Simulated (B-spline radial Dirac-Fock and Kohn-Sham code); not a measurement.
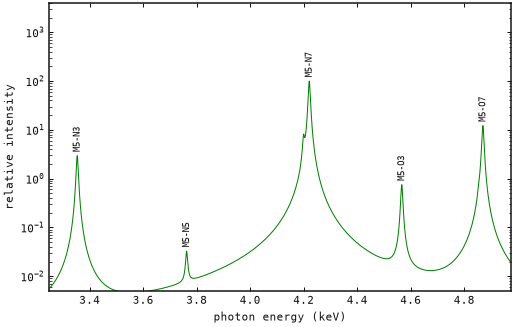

X-ray emission lines that fill an M5 (3d5/2) hole, broadened by a Lorentzian of 7.6 eV full width, on a logarithmic intensity axis. Species: Lr⁺ ([Rn] 5f14 7s2). Computed with a B-spline radial atomic code: independent-particle rates on relativistic LDA orbitals of the hole state (multipoles to L = 3), energies from Dirac–Fock ΔSCF.

What multipole carries the M5-N5 line?

E2; it is forbidden as an electric dipole and holds 0.021 % of the emission.

What are the natural width, lifetime and fluorescence yield of the M5 hole?

Width 5.07 eV, lifetime 0.130 fs, fluorescence yield 0.0697.

Which line is the strongest, where is it and what share of the photons does it carry?

M5-N7 (Mα1) at 4.2208 keV, 82.4 % of the radiative decays.
